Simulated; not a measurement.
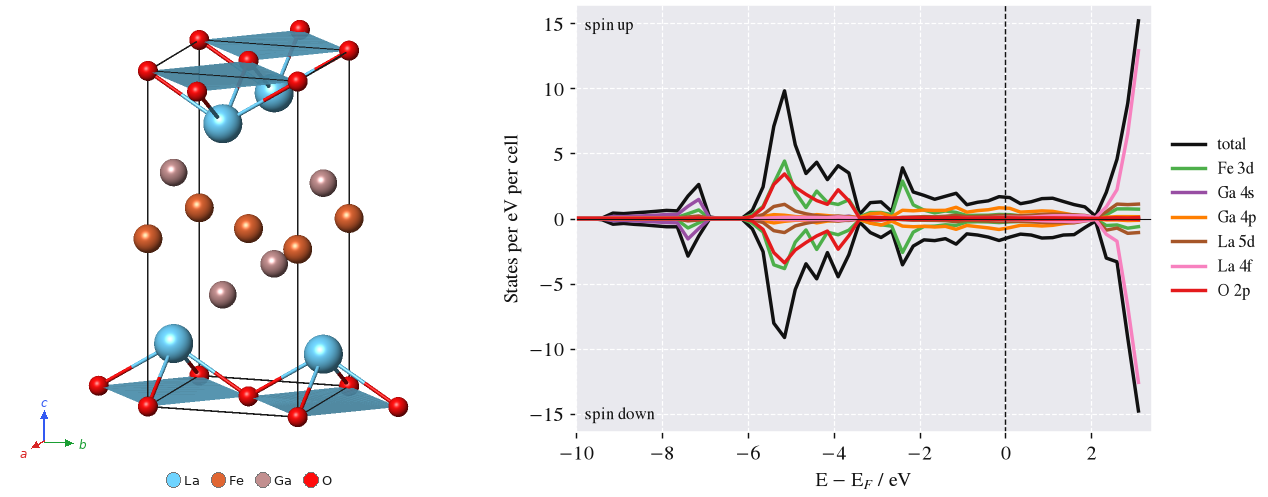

Density of states of LaGaFeO, space group P4/nmm (No. 129), 8 atoms in the cell, cell charge −1 e, beside the structure. Method: DFT with r2SCAN, PAW plane waves, Ueff = 4.28 eV on Fe d, spin-polarised, 6×6×3 k mesh, 500 eV cutoff. Energies are counted from the Fermi level. The partial curves are projected on Löwdin-orthogonalised atomic shells. Spin-down states are drawn negative.

It is a metal. The density of states at the Fermi level is about 3.2 per eV and cell (mean within 0.25 eV), or 0.4 per atom. By projected weight, the states within 0.3 eV of the Fermi level are Ga 4p (50 %), Fe 3d (20 %) and La 5d (15 %). At the Fermi level spin up gives about 1.6 and spin down about 1.6 states per eV, a polarisation (up − down)/(up + down) of about 0.0.

This magnetic state lies 13 meV an atom above the lowest one found. The structure was built from a prototype or by substitution, so it need not be a known phase. The cell carries a charge of -1 e on a uniform background.

Run time: the run behind this (8 atoms in its input) took 6.9 min of wall time on one thread (processor not recorded). The program was a development build.
